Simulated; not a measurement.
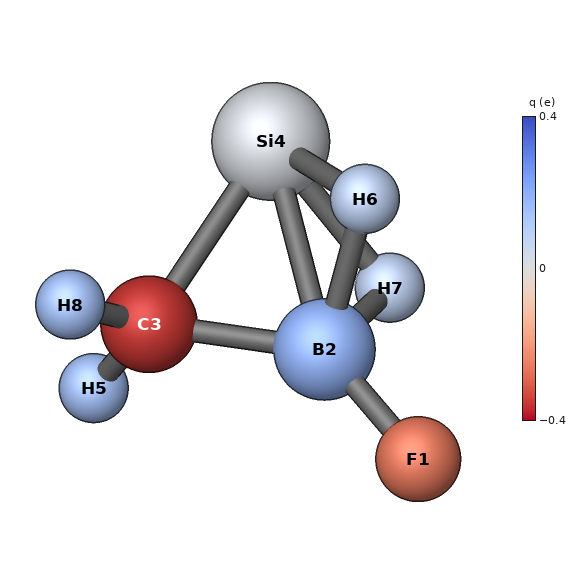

Atoms are coloured by their Mulliken charges. The computed structure is the end point of a PBE0-D4/def2-TZVP optimisation. No frequency run is at hand to confirm it as a minimum. Properties computed with RKS PBE0-D4/def2-TZVP.

### Which atom carries the highest charge (most positive or least negative)?

B2 (0.17 e).

### And the lowest?

C3 (−0.35 e).

Give the Mulliken charges atom by atom.

```tsv
atom	value (e)
F1	−0.25
B2	0.17
C3	−0.35
Si4	0.01
H5	0.13
H6	0.08
H7	0.08
H8	0.13
```

Mulliken values depend strongly on the basis set and can even reverse the polarity of a bond.

Cost: the PBE0-D4/def2-TZVP run behind this (8 atoms in its input) took 24 s on 2 threads of Arm Neoverse V1. The host was shared, and the program was a development build.
